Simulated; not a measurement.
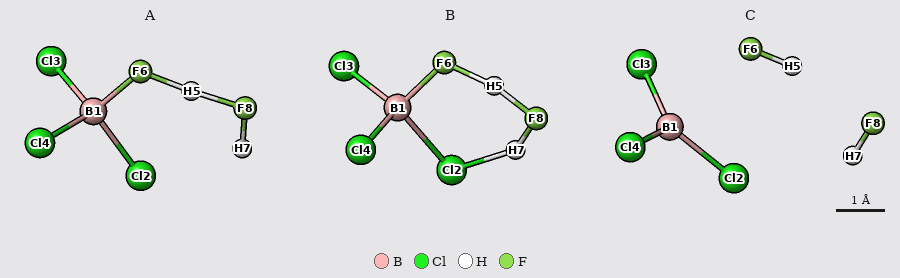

3 geometries from one relaxation of BH2Cl3F2, in shuffled order. The picture is a ball-and-stick view, seen at a tilt.

The run was meant to prepare an end point of a later path (reaction) calculation, from a guessed geometry; whether the relaxed structure still is that end point isn't judged here.

Computed with RKS B3LYP-D4/STO-3G. Set-up: no spin polarisation; force threshold 0.03 eV/Å; at most 50 steps.

Order the frames from highest to lowest energy.

C, A, B. They are steps 0, 4, 17, at +90.5 kcal/mol, +11.9 kcal/mol relative to the last. After 17 geometry steps the energy has fallen by 90.5 kcal/mol. Largest force component: 2.3 eV/Å at the start, 0.021 eV/Å at the end. The forces were under the threshold at step 11 (counted from 0), but the run went on from there. The largest move after the best rigid fit is that of F8, 0.85 Å. By element the largest moves are F 0.85 Å, H 0.80 Å, B 0.74 Å, Cl 0.65 Å. Some distances before and after: B1–F6 2.682 → 1.458 Å, H5–F8 2.161 → 1.120 Å, Cl2–H7 2.628 → 1.722 Å, H5–F6 0.956 → 1.173 Å. New bonds form: B1–F6 (2.68 → 1.46 Å), H5–F8 (2.16 → 1.12 Å). Among the angles between lasting bonds that change: Cl2–B1–Cl4 119.1° → 108.1°, Cl2–B1–Cl3 119.1° → 110.1°, Cl3–B1–Cl4 121.3° → 117.0°. The run took 48 s on 1 thread of Arm Neoverse V1, with other jobs on the host, peak memory 0.11 GiB.

Limits of the set-up: STO-3G is a minimal basis, so the numbers are rough.
